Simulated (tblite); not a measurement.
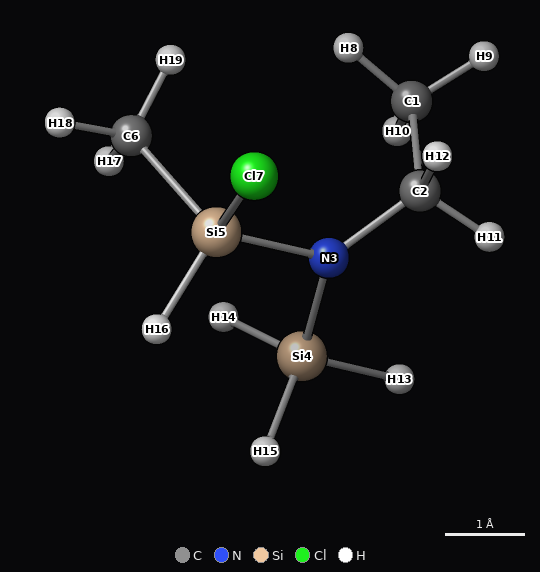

Starting structure of C3H12ClNSi2. Style: ball-and-stick. Shown at a tilt.

Computed with tblite, GFN2-xTB geometry optimisation, gas phase.

```xyz
19

C     1.6933   -0.1682    1.3093
C     1.5696    0.4157   -0.1097
N     0.2082    0.6106   -0.5654
Si   -0.7766    1.9454   -0.1219
Si   -0.8196   -0.5928   -1.2151
C    -1.5216   -1.7256    0.0557
Cl    0.2409   -1.7230   -2.5696
H     1.2521   -1.1604    1.3773
H     2.7442   -0.2539    1.5945
H     1.1907    0.4749    2.0540
H     2.1186    1.3620   -0.1314
H     2.1203   -0.2461   -0.7875
H     0.1138    2.9918    0.4286
H    -1.6960    1.5073    0.9603
H    -1.5165    2.4801   -1.2799
H    -1.9177    0.0094   -2.0101
H    -2.0945   -1.1761    0.8130
H    -2.1875   -2.4672   -0.3970
H    -0.7314   -2.2746    0.5874
```

**Where does the relaxation end?**

The atom that moves furthest after the best rigid fit is H15 (1.11 Å). By element the largest moves are H 1.11 Å, Cl 0.90 Å, C 0.34 Å, Si 0.27 Å, N 0.11 Å. Some distances before and after: Si5–C6 1.841 → 1.899 Å, Si5–Cl7 2.058 → 2.022 Å, N3–Si5 1.711 → 1.736 Å, N3–Si4 1.717 → 1.738 Å. Among the angles between lasting bonds that change: Si4–N3–Si5 107.5° → 122.0°, C2–N3–Si4 124.2° → 116.2°, N3–Si4–H15 111.5° → 106.0°. Among other motions, groups turn about N3–Si4 by about 35°, N3–Si5 by about 30°. After 161 geometry steps the energy has fallen by 0.314 eV.

Final geometry:

```xyz
19

C     1.7776   -0.2317    1.1726
C     1.5461    0.5356   -0.1239
N     0.1389    0.6083   -0.4863
Si   -0.7490    1.9602    0.1493
Si   -0.6529   -0.7345   -1.2499
C    -1.8286   -1.6510   -0.0738
Cl    0.7515   -2.0340   -1.9024
H     1.4569   -1.2641    1.0548
H     2.8336   -0.2212    1.4316
H     1.2102    0.2209    1.9823
H     1.9276    1.5542   -0.0161
H     2.1017    0.0533   -0.9319
H     0.0068    3.1649   -0.1984
H    -0.8980    1.8757    1.6079
H    -2.0577    1.9189   -0.4936
H    -1.3474   -0.2331   -2.4370
H    -2.5840   -0.9728    0.3102
H    -2.3387   -2.4643   -0.5817
H    -1.3043   -2.0760    0.7789
```

After the run, drawn alike:

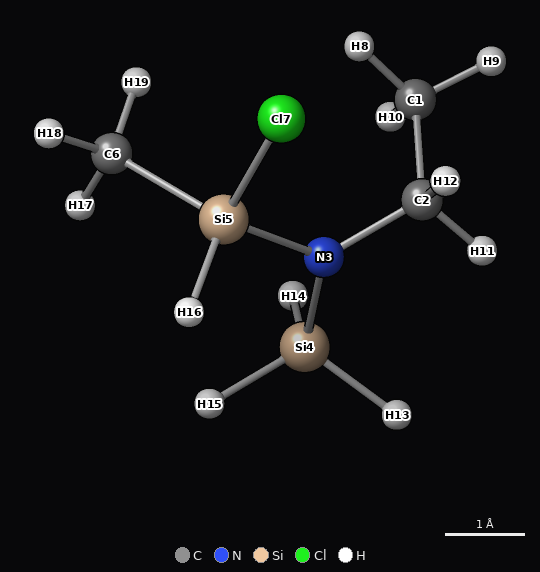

Run time: the GFN2-xTB geometry optimisation behind this (19 atoms in its input) took 2.5 s of wall time on one thread of Arm Neoverse N1, with a peak memory of 0.18 GiB. The host was shared with other jobs, which can slow a run.
